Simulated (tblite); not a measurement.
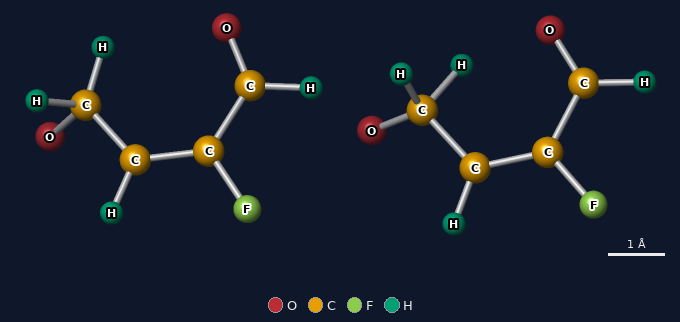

Two geometries of C4H4FO2 (multiplicity 2), drawn at one scale. One is the start of a relaxation, the other its converged end. A ball-and-stick model, seen at a tilt.

These are results of tblite, GFN2-xTB geometry optimisation, gas phase, not measurements. 

Which one is relaxed?

Answer. The right one is the relaxed one. The atom that moves furthest after the best rigid fit is an H atom (0.65 Å). By element the largest moves are H 0.65 Å, O 0.42 Å, C 0.17 Å, F 0.14 Å. Some distances before and after: C–O 1.394 → 1.286 Å, C–H 1.084 → 1.165 Å, C–C 1.437 → 1.496 Å, C–H 1.160 → 1.121 Å. Among the angles between lasting bonds that change: C–C–H 120.8° → 103.5°, O–C–H 102.1° → 114.6°, O–C–C 108.7° → 119.2°. Among other motions, groups turn about C–C by about 40°. The energy falls by 53.5 kJ/mol in 67 geometry steps.

Time and hardware: the GFN2-xTB geometry optimisation behind this (11 atoms in its input) took 0.27 s (wall time) on one thread of Arm Neoverse V1, with a peak memory of 0.18 GiB. The host was shared with other jobs.
